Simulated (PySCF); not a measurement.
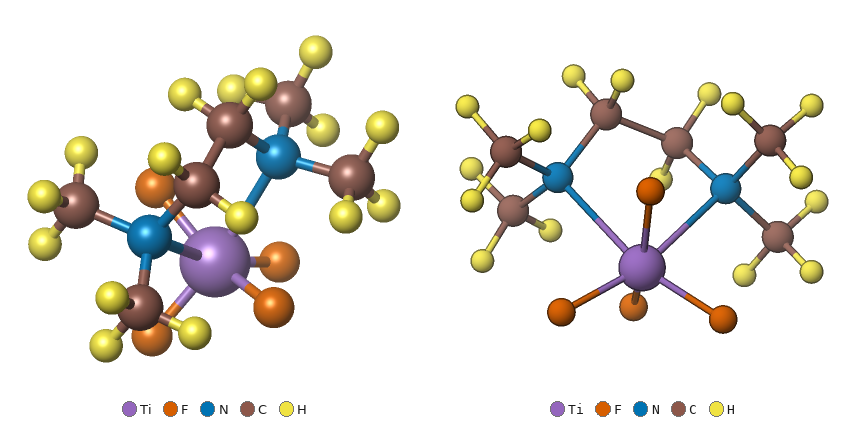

Source: calculation with PySCF.

Two views of one molecule.

Charge 0, singlet.

Identify the structure.

It has 29 atoms: 6 carbon, 16 hydrogen, 4 fluorine, 2 nitrogen and 1 titanium (C₆H₁₆F₄N₂Ti). As SMILES it reads `C[N]1(C)CC[N](C)(C)->[Ti]<-1([F])([F])([F])[F]`. This geometry has C2 symmetry. Coordination, clear cases only: 2 N tetrahedral; 6 C tetrahedral.

The PBE0-D3(BJ)/def2-SVP geometry optimisation behind this needed 6 min of wall time on 2 threads of Intel Xeon Platinum 8488C. Shared host.
